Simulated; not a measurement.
## Residual resistivity of an alloy: Ni(111) with 4 layers of random Ni-Fe, 2x2

Wanted: resistance against the alloy's length, first Ni(111) with 4 layers of random Ni-Fe, 2x2.

Program: an electronic-structure code. Level of theory: plane-wave DFT, PBE, PAW files, collinear spin; ballistic transport by layer matching (Landauer), zero bias; PAW set soft_1. Results are calculated unless marked as measured.

**1. The starting structure**

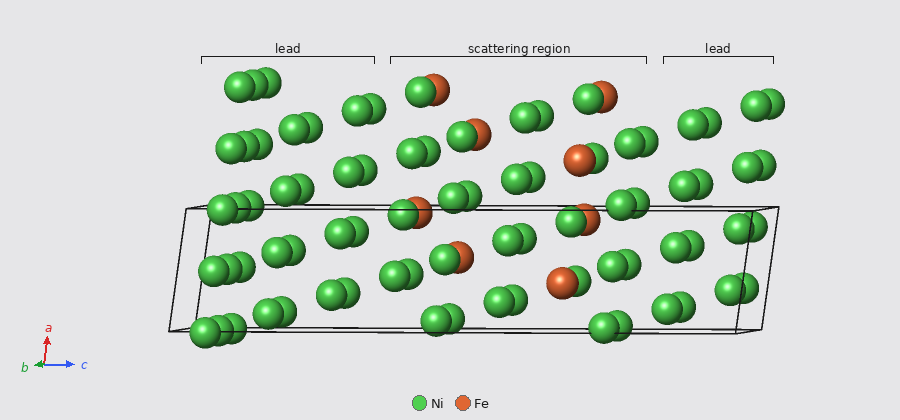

Start, viewed from the side, with the c axis across the page; nickel green, iron orange. 2×1×1 cells are drawn. Some periodic images of atoms are drawn too.

The cell holds 40 atoms: 36 Ni and 4 Fe. Cell: a = 4.984 Å, b = 4.984 Å, c = 20.397 Å, α = 93.5°, β = 86.5°, γ = 120.0°. It derives from Ni. Regions: lead, 24 atoms (24 Ni); scattering region, 16 atoms (4 Fe and 12 Ni). The structure is stacked along c, and the current runs across the ab planes.

**2. With 4 alloy layers**

In 4 layers a share of 0.25 of the sites is given to Fe at random. The layers about the cell's end stay perfect and serve as the lead. Disorder leaves little or no symmetry, which makes such runs dear. Energies from -0.05 to 0.05 eV in steps of 0.05 eV are too few for the program's thermal sum, so it prints no conductance; for a metal the transmission near the Fermi level serves, at a fraction of the cost.

input.yaml

```yaml
crystal:
  lattice:
    - [4.9836885938, 0.0, 0.0]
    - [-2.4918442969, 4.3160009268, 0.0]
    - [1.2459221485, -0.7193334878, 20.3458234862]
  atoms:
    - { symbol: Ni, position: [0.9916666667, 0.0083333333, 0.05], spin: 1.0 }
    - { symbol: Ni, position: [0.9916666667, 0.5083333333, 0.05], spin: 1.0 }
    - { symbol: Ni, position: [0.4916666667, 0.0083333333, 0.05], spin: 1.0 }
    - { symbol: Ni, position: [0.4916666667, 0.5083333333, 0.05], spin: 1.0 }
    - { symbol: Ni, position: [0.1416666667, 0.3583333333, 0.15], spin: 1.0 }
    - { symbol: Ni, position: [0.1416666667, 0.8583333333, 0.15], spin: 1.0 }
    - { symbol: Ni, position: [0.6416666667, 0.3583333333, 0.15], spin: 1.0 }
    - { symbol: Ni, position: [0.6416666667, 0.8583333333, 0.15], spin: 1.0 }
    - { symbol: Ni, position: [0.2916666667, 0.2083333333, 0.25], spin: 1.0 }
    - { symbol: Ni, position: [0.2916666667, 0.7083333333, 0.25], spin: 1.0 }
    - { symbol: Ni, position: [0.7916666667, 0.2083333333, 0.25], spin: 1.0 }
    - { symbol: Ni, position: [0.7916666667, 0.7083333333, 0.25], spin: 1.0 }
    - { symbol: Fe, position: [0.9416666667, 0.0583333333, 0.35], spin: 3.0 }
    - { symbol: Ni, position: [0.9416666667, 0.5583333333, 0.35], spin: 1.0 }
    - { symbol: Ni, position: [0.4416666667, 0.0583333333, 0.35], spin: 1.0 }
    - { symbol: Ni, position: [0.4416666667, 0.5583333333, 0.35], spin: 1.0 }
    - { symbol: Ni, position: [0.0916666667, 0.4083333333, 0.45], spin: 1.0 }
    - { symbol: Ni, position: [0.0916666667, 0.9083333333, 0.45], spin: 1.0 }
    - { symbol: Fe, position: [0.5916666667, 0.4083333333, 0.45], spin: 3.0 }
    - { symbol: Ni, position: [0.5916666667, 0.9083333333, 0.45], spin: 1.0 }
    - { symbol: Ni, position: [0.2416666667, 0.2583333333, 0.55], spin: 1.0 }
    - { symbol: Ni, position: [0.2416666667, 0.7583333333, 0.55], spin: 1.0 }
    - { symbol: Ni, position: [0.7416666667, 0.2583333333, 0.55], spin: 1.0 }
    - { symbol: Ni, position: [0.7416666667, 0.7583333333, 0.55], spin: 1.0 }
    - { symbol: Fe, position: [0.8916666667, 0.1083333333, 0.65], spin: 3.0 }
    - { symbol: Ni, position: [0.8916666667, 0.6083333333, 0.65], spin: 1.0 }
    - { symbol: Ni, position: [0.3916666667, 0.1083333333, 0.65], spin: 1.0 }
    - { symbol: Fe, position: [0.3916666667, 0.6083333333, 0.65], spin: 3.0 }
    - { symbol: Ni, position: [0.0416666667, 0.4583333333, 0.75], spin: 1.0 }
    - { symbol: Ni, position: [0.0416666667, 0.9583333333, 0.75], spin: 1.0 }
    - { symbol: Ni, position: [0.5416666667, 0.4583333333, 0.75], spin: 1.0 }
    - { symbol: Ni, position: [0.5416666667, 0.9583333333, 0.75], spin: 1.0 }
    - { symbol: Ni, position: [0.1916666667, 0.3083333333, 0.85], spin: 1.0 }
    - { symbol: Ni, position: [0.1916666667, 0.8083333333, 0.85], spin: 1.0 }
    - { symbol: Ni, position: [0.6916666667, 0.3083333333, 0.85], spin: 1.0 }
    - { symbol: Ni, position: [0.6916666667, 0.8083333333, 0.85], spin: 1.0 }
    - { symbol: Ni, position: [0.8416666667, 0.1583333333, 0.95], spin: 1.0 }
    - { symbol: Ni, position: [0.8416666667, 0.6583333333, 0.95], spin: 1.0 }
    - { symbol: Ni, position: [0.3416666667, 0.1583333333, 0.95], spin: 1.0 }
    - { symbol: Ni, position: [0.3416666667, 0.6583333333, 0.95], spin: 1.0 }
magnetization:
  spin_polarized: true
kpoints:
  mp_grid: { grid: [5, 5, 1] }
hamiltonian:
  xc: pbe
  pseudopotentials: { kind: paw, paw: { folder: soft_1 } }
scf:
  occupations: { method: fermi_dirac, width: 0.1 }
output:
  transmission:
    leads: [[0, 4]]
    kmesh: [10, 10]
    e_range: [-0.05, 0.05]
    de: 0.05
  write_potential: true
  write_density: true
  volumetric_format: npy
```

Launch:

```bash
dft run input.yaml --threads 8 --pin off --max-ram 15360MiB --backend cpu --events-out ev --progress --plain --runs-dir out
```

Numbers of over 12 decimals in the logs are rounded to 6 here.

The log of the run:

```text
Engine: dft, aarch64-unknown-linux-gnu
Pseudopotentials: kind: paw
Pseudopotential: Ni, paw, valence charge 18, recommended cutoff 420 eV (normal), soft_1/Ni.paw
Pseudopotential: Fe, paw, valence charge 16, recommended cutoff 420 eV (normal), soft_1/Fe.paw
Functional definition: PBE
  parameter kappa = 0.804
  parameter beta = 0.066725
  exchange = pbe_x(kappa = kappa, mu = beta*pi^2/3)
  correlation = pbe_c(beta = beta)
Crystal: 40 atoms, lattice volume = 437.631 Å³
Basis set: ecut = 420 eV, 8543 PW (Γ)
Bands: 456, of which v1, the nominal top of the filled ones, is band 356 counted from 1 (355 counted from 0)
Symmetry: 2 space group operations
Space group: Cm (ITA 8), of the structure as read, at distance tolerance 7.6e-5 Å
Magnetic group: BNS 8.32 (UNI 39), of the structure as read, at distance tolerance 7.6e-5 Å
k-points: 9 of 25 (time reversal used)
Non-local potential: Ni, projectors of the file, l = 0: 3, l = 1: 2, l = 2: 3, l = 3: 1
Non-local potential: Fe, projectors of the file, l = 0: 3, l = 1: 2, l = 2: 3, l = 3: 1
PAW form: soft (Blöchl's): semilocal exchange-correlation on the pseudo side does not see the compensation charge
PAW one-centre angular grid: Ni, 590 points (default); XC on 64 Gauss nodes
PAW one-centre angular grid: Fe, 590 points (default); XC on 64 Gauss nodes
Initial density: superposition of atomic densities (chi_scale 0.1, normalization cell)
Starting moments: Σ|m| = 48 μB on 40 of 40 sites
Initial wavefunctions: pseudopotential atomic-orbital guess
Functional: x = pbe(κ = 0.804, μ = 0.219515), c = pbe(β = 0.066725)
SCF iter   1: F=—  HF=-228128.834543 eV  |F-HF|=—  |Δ(HF+E_count)|=         —  Δρ=4.95e-2 (↑4.73e-2 ↓4.95e-2)  dr2=2.38e1  dr2_m=5.63e-1  M=40.061 μB ∫|m|=42.339 μB  β_m=0.30  ethr=3.10e-3  ⟨swp⟩=5.0  Hψ=25449  notcnv=0  defer=345
Mixer restart at iter 1: flushing history
preconditioner: auto → Kerker (q_TF=auto, 2.959 Å⁻¹)  [metal: Δε(μ)=0.008 eV  Ē_g=8.711 eV  σ=0.100 eV  W_gap=0.02  n_scr=206 (ndim 8)  ℏωp=35.1 eV  f_vac=0.000  D(μ)=50.46/eV (n_scr^D=722)]
spin=Collinear: Kerker preconditioning applied to the charge; magnetization (m = ρ↑ − ρ↓) channel mixes plain (no charge-response kernel on spin).
SCF iter   2: F=—  HF=-228126.659053 eV  |F-HF|=—  |Δ(HF+E_count)|=    2.18e0  Δρ=1.98e-2 (↑1.19e-2 ↓1.98e-2)  dr2=1.54e0  dr2_m=6.65e-1  M=38.968 μB ∫|m|=41.583 μB  β_m=0.33  ethr=3.10e-3  ⟨swp⟩=2.3  Hψ=11516  notcnv=0  defer=1038
SCF iter   3: F=—  HF=-228137.321941 eV  |F-HF|=—  |Δ(HF+E_count)|=    1.07e1  Δρ=1.74e-2 (↑9.00e-3 ↓1.74e-2)  dr2=6.91e-1  dr2_m=5.38e-1  M=38.055 μB ∫|m|=41.008 μB  β_m=0.65  ethr=2.17e-4  ⟨swp⟩=2.1  Hψ=12099  notcnv=0  defer=1038
SCF iter   4: F=—  HF=-228152.294158 eV  |F-HF|=—  |Δ(HF+E_count)|=    1.50e1  Δρ=2.62e-2 (↑1.01e-2 ↓2.62e-2)  dr2=3.35e0  dr2_m=3.55e-1  M=35.689 μB ∫|m|=39.301 μB  β_m=0.80  ethr=9.70e-5  ⟨swp⟩=2.6  Hψ=15728  notcnv=0  defer=1038
SCF iter   5: F=—  HF=-228154.209400 eV  |F-HF|=—  |Δ(HF+E_count)|=    1.92e0  Δρ=1.29e-2 (↑1.29e-2 ↓1.11e-2)  dr2=1.93e0  dr2_m=1.77e-2  M=35.067 μB ∫|m|=38.876 μB  β_m=0.64  ethr=9.70e-5  ⟨swp⟩=2.6  Hψ=16529  notcnv=0  defer=1081
SCF iter   6: F=—  HF=-228153.927150 eV  |F-HF|=—  |Δ(HF+E_count)|=   2.82e-1  Δρ=1.86e-3 (↑1.86e-3 ↓1.68e-3)  dr2=1.63e-2  dr2_m=1.59e-3  M=35.011 μB ∫|m|=38.799 μB  β_m=0.75  ethr=9.70e-5  ⟨swp⟩=2.6  Hψ=15035  notcnv=0  defer=1097
SCF iter   7: F=—  HF=-228153.950378 eV  |F-HF|=—  |Δ(HF+E_count)|=   2.32e-2  Δρ=2.43e-3 (↑1.09e-3 ↓2.43e-3)  dr2=4.37e-2  dr2_m=3.11e-3  M=34.938 μB ∫|m|=38.777 μB  β_m=0.75  ethr=2.29e-6  ⟨swp⟩=2.0  Hψ=15177  notcnv=0  defer=1097
SCF iter   8: F=—  HF=-228153.949221 eV  |F-HF|=—  |Δ(HF+E_count)|=   1.16e-3  Δρ=1.47e-3 (↑6.98e-4 ↓1.47e-3)  dr2=2.28e-2  dr2_m=1.07e-3  M=34.954 μB ∫|m|=38.805 μB  β_m=0.62  ethr=2.29e-6  ⟨swp⟩=2.0  Hψ=14797  notcnv=0  defer=1097
SCF iter   9: F=—  HF=-228153.949391 eV  |F-HF|=—  |Δ(HF+E_count)|=   1.70e-4  Δρ=6.85e-4 (↑2.61e-4 ↓6.85e-4)  dr2=6.31e-3  dr2_m=3.66e-4  M=34.938 μB ∫|m|=38.794 μB  β_m=0.75  ethr=2.29e-6  ⟨swp⟩=1.5  Hψ=8365  notcnv=0  defer=1097
[...]
SCF iter  13: F=—  HF=-228153.950006 eV  |F-HF|=—  |Δ(HF+E_count)|=   7.27e-5  Δρ=8.42e-5 (↑5.07e-5 ↓8.42e-5)  dr2=6.69e-5  dr2_m=2.87e-6  M=34.899 μB ∫|m|=38.762 μB  β_m=0.63  ethr=2.50e-8  ⟨swp⟩=1.3  Hψ=8513  notcnv=0  defer=1097
SCF iter  14: F=—  HF=-228153.950081 eV  |F-HF|=—  |Δ(HF+E_count)|=   7.53e-5  Δρ=4.51e-5 (↑3.27e-5 ↓4.51e-5)  dr2=2.03e-5  dr2_m=4.57e-7  M=34.903 μB ∫|m|=38.765 μB  β_m=0.59  ethr=9.40e-9  ⟨swp⟩=2.0  Hψ=14292  notcnv=0  defer=1097
SCF iter  15: F=—  HF=-228153.950091 eV  |F-HF|=—  |Δ(HF+E_count)|=   9.84e-6  Δρ=2.84e-5 (↑1.56e-5 ↓2.84e-5)  dr2=1.54e-5  dr2_m=4.04e-7  M=34.905 μB ∫|m|=38.766 μB  β_m=0.60  ethr=2.85e-9  ⟨swp⟩=2.0  Hψ=14172  notcnv=0  defer=1097
SCF iter  16: F=—  HF=-228153.950095 eV  |F-HF|=—  |Δ(HF+E_count)|=   4.22e-6  Δρ=1.44e-5 (↑9.05e-6 ↓1.44e-5)  dr2=7.34e-6  dr2_m=6.20e-8  M=34.906 μB ∫|m|=38.767 μB  β_m=0.51  ethr=2.16e-9  ⟨swp⟩=2.2  Hψ=11347  notcnv=0  defer=1097
SCF iter  17: F=—  HF=-228153.950095 eV  |F-HF|=—  |Δ(HF+E_count)|=   3.20e-7  Δρ=9.78e-6 (↑5.70e-6 ↓9.78e-6)  dr2=6.46e-7  dr2_m=4.71e-8  M=34.907 μB ∫|m|=38.767 μB  β_m=0.53  ethr=1.03e-9  ⟨swp⟩=1.9  Hψ=9973  notcnv=0  defer=1097
SCF iter  18: F=—  HF=-228153.950095 eV  |F-HF|=—  |Δ(HF+E_count)|=   2.85e-7  Δρ=5.86e-6 (↑1.90e-6 ↓5.86e-6)  dr2=5.21e-7  dr2_m=3.00e-8  M=34.907 μB ∫|m|=38.767 μB  β_m=0.53  ethr=9.07e-11  ⟨swp⟩=2.0  Hψ=11779  notcnv=0  defer=1097
SCF iter  19: F=—  HF=-228153.950095 eV  |F-HF|=—  |Δ(HF+E_count)|=   4.31e-9  Δρ=3.56e-6 (↑1.41e-6 ↓3.56e-6)  dr2=1.03e-7  dr2_m=1.34e-8  M=34.907 μB ∫|m|=38.767 μB  β_m=0.67  ethr=7.32e-11  ⟨swp⟩=1.0  Hψ=8208  notcnv=0  defer=1097
SCF iter  20: F=—  HF=-228153.950095 eV  |F-HF|=—  |Δ(HF+E_count)|=   1.66e-8  Δρ=2.86e-6 (↑1.09e-6 ↓2.86e-6)  dr2=1.75e-7  dr2_m=6.20e-9  M=34.907 μB ∫|m|=38.767 μB  β_m=0.75  ethr=1.44e-11  ⟨swp⟩=2.0  Hψ=11559  notcnv=0  defer=1097
SCF iter  21: F=—  HF=-228153.950095 eV  |F-HF|=—  |Δ(HF+E_count)|=   3.99e-9  Δρ=1.53e-6 (↑8.08e-7 ↓1.53e-6)  dr2=2.92e-8  dr2_m=1.05e-9  M=34.907 μB ∫|m|=38.767 μB  β_m=0.64  ethr=1.44e-11  ⟨swp⟩=2.0  Hψ=11141  notcnv=0  defer=1097
SCF iter  22: F=-228153.950095 eV  HF=-228153.950095 eV  |F-HF|=8.81e-8  |Δ(HF+E_count)|=  8.73e-10  Δρ=2.97e-6 (↑9.08e-7 ↓2.97e-6)  dr2=9.06e-8  dr2_m=4.73e-9  M=34.907 μB ∫|m|=38.767 μB  ethr=4.11e-12  ⟨swp⟩=7.1  Hψ=37717  notcnv=0
SCF 1 converged in 22 iterations: F = -228153.950095 eV  dr2 = 9.06e-8
  greatest PAW one-centre occupation: 1.001 electrons in one spin orbital (limit 2), on the Fe atom at site 24 (counted from 0), in its partial waves of l = 1
transmission: 164 of 1612 steps passed
transmission: 324 of 1612 steps passed
[...]
transmission: 1612 of 1612 steps passed
SCF converged after 22 iterations
Magnetization: 34.9069 μB (373.4534 up, 338.5466 down)
Absolute magnetization: 38.8121 μB (∫|ρ↑−ρ↓|, with the PAW one-centre terms)
Spin contamination: 0.5986 ħ² per cell (⟨S²⟩ above its minimum at these occupations)
Per-site moments (μB) at R_I (Å): [(0.710988, 1.027886), (0.699342, 1.027886), (0.699342, 1.027886), (0.703869, 1.027886), (0.700796, 1.027886), (0.702020, 1.027886), (0.674471, 1.027886), (0.700796, 1.027886), (0.699896, 1.027886), (0.680241, 1.027886), (0.700238, 1.027886), (0.699896, 1.027886), (2.856684, 1.027886), (0.695718, 1.027886), (0.695718, 1.027886), (0.698695, 1.027886), (0.697509, 1.027886), (0.674493,  [...]
Free energy (F): -228153.950095 eV
Harris-Foulkes:  -228153.950095 eV  (|F-HF|=8.81e-8)
Internal energy: -228152.216265 eV  (E = F + TS)
E sigma→0 (E₀):  -228153.083180 eV
Entropy (-TS):   -1.733830 eV (-43.346 meV/atom)
Fermi energy:    18.040643 eV
--- Per-component energies (eV) ---
  E_band       = -11250.224655
  E_kinetic    = 13530.337394
  E_local      = -107544.943665  (includes V_loc(G=0)·N_el)
  E_nonlocal   = -3074.932108
  E_hartree    = 57237.321950
  E_xc         = -4506.339808
  E_vxc        = -5811.810818  (∫ρ·V_xc dr)
  E_paw        = -65148.897661  (= ΣΔE_a)
  E_vpaw       = -22823.535595  (= ΣTr[D̂ρ^β])
  E_aug_tail   = 0.035610  (compensation charges beyond the density's cutoff)
  E_ewald      = -118644.797978
  E_smearing   = -1.733830  (= −TS)
  E_closure    = 0.000000  (closes the sum)
  Σ components = -228153.950095   (vs F -228153.950095, Δ=0.00e0)
--- Band table (eV; the first three rows and the last of 18) ---
  k-point 0 ↑: bands = [... 352 lower, 17.4301, 17.4315, 17.4421, 17.4464, 17.4557, 17.4588, 17.4643, 17.4675, ... 96 higher]
  k-point 1 ↑: bands = [... 352 lower, 17.3451, 17.3466, 17.3667, 17.3730, 17.3745, 17.3799, 17.3844, 17.3931, ... 96 higher]
  k-point 2 ↑: bands = [... 352 lower, 17.2986, 17.3001, 17.3061, 17.3327, 17.3397, 17.3538, 17.3785, 17.3851, ... 96 higher]
  k-point 8 ↓: bands = [... 352 lower, 18.2692, 18.3245, 18.3585, 18.3643, 18.3950, 18.4181, 18.4663, 18.4926, ... 96 higher]
--- Transmission ---
  basis      : 199 plane waves across, 26 finite elements along
  points     : 31, standing for a mesh of 10 x 10
  energies   : 3 from -0.050000 to 0.050000 eV about the Fermi level, 0.050000 eV apart; the leads are filled to 0.000000 eV, and channels, transmission and decay are at 0.000000 eV
  crystal 0  : Ni4, at the sites [0, 4], period 2.0346 Å, over 12.21 Å; its Hamiltonian steps by up to 14.5 meV
    offset         : up to 0.0000 Å between an atom of the period and one for which it stands
    channels       : 2.490000e0 up, 7.160000e0 down
    conductance    : none, the energies end too early or step too widely for 300 K: set another output.transmission.e_range or a lower de, or, where they end at an eighth of basis.ecutwfc, a higher one
  junction   : crystal 0 to crystal 0, 0.69 to 19.00 Å
    transmission   : 2.474824e0 up, 2.032863e0 down
    conductance    : none, the energies end too early or step too widely for 300 K: set another output.transmission.e_range or a lower de, or, where they end at an eighth of basis.ecutwfc, a higher one
```

Wall time 8.8 min (8 threads of Arm Neoverse V1, shared host); peak memory 8.4 GiB.

This step gave:

- free energy: -228153.9501 eV
- energy at zero smearing: -228153.0832 eV
- Fermi energy: 18.04 eV
- total moment: 34.91 μB
- absolute magnetization: 38.81 μB
- cell area: 21.51 Å²
- transmission of spin up: 2.475
- transmission of spin down: 2.033
- open channels, spin up: 2.49
- open channels, spin down: 7.16
- step of the lead's Hamiltonian over a period: 14.5 meV

Per spin. Table of transmission, zone mean by energy, zero at the Fermi level:

| energy (eV) | up | down |
| --- | --- | --- |
| -0.0500 | 2.46 | 1.93 |
| 0.0000 | 2.47 | 2.03 |
| 0.0500 | 2.48 | 2.07 |

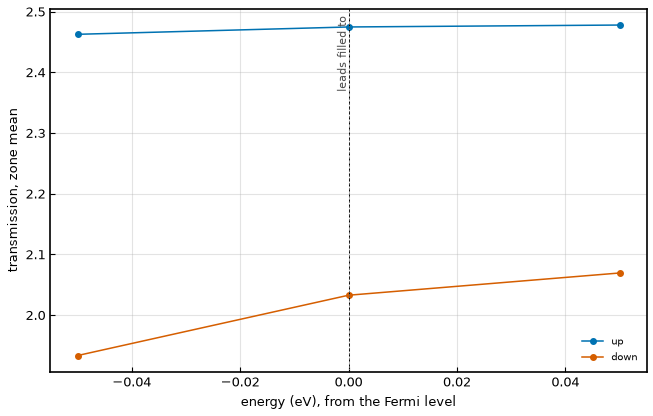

Transmission, zone mean against energy.

Per spin. The open channels, zone mean by energy, zero at the Fermi level:

| energy (eV) | up | down |
| --- | --- | --- |
| -0.0500 | 2.49 | 6.46 |
| 0.0000 | 2.49 | 7.16 |
| 0.0500 | 2.49 | 7.02 |

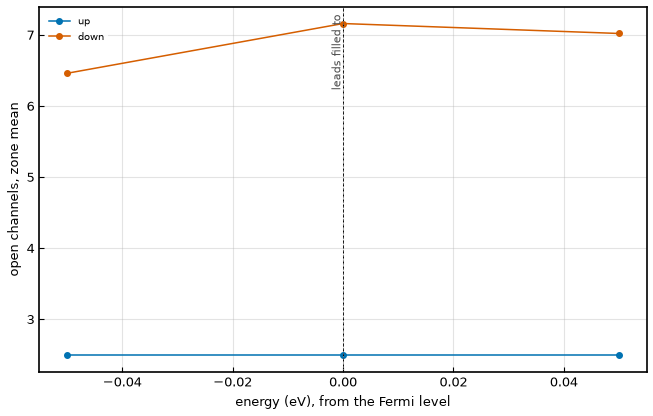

Open channels, zone mean, plotted against energy.

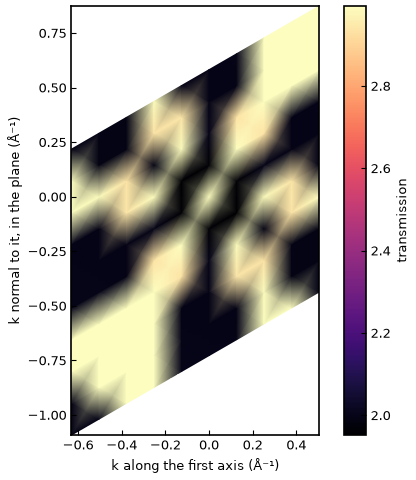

Transmission over k1 and k2. At 0.0000 eV from the Fermi level, spin up.

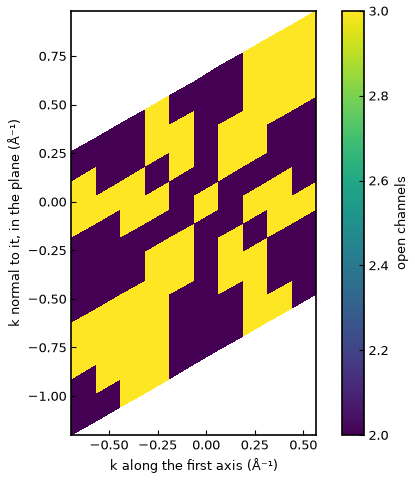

Open channels over k1 and k2. At 0.0000 eV from the Fermi level, spin up.

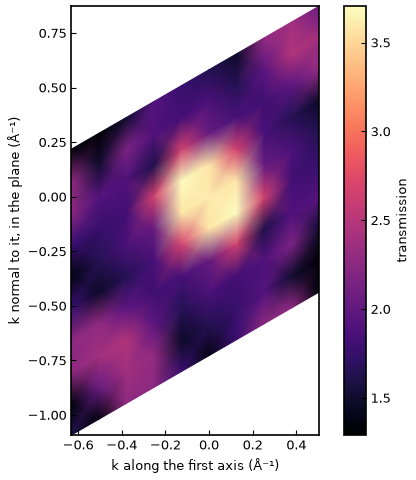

Transmission over k1 and k2. At 0.0000 eV from the Fermi level, spin down.

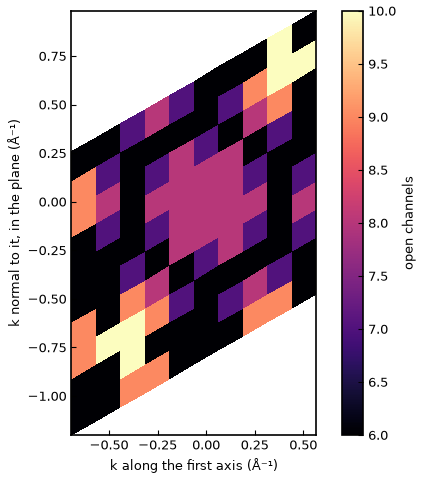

Open channels over k1 and k2. At 0.0000 eV from the Fermi level, spin down.

Nearest the Fermi level spin up passes 2.47 of 2.49 channels of the lower lead and spin down 2.03 of 7.16.

(Part 1 of 3 ends here.)

[Logs are printed without paths, hosts, clocks, repeated set-up lines and the standing remarks that a program may print on its own settings, such as how far it seeks lower states.]

[Hosts, paths, dates, database ids (printed as entryN), source tags and the programs' standing remarks are cut or masked in the printed files.]
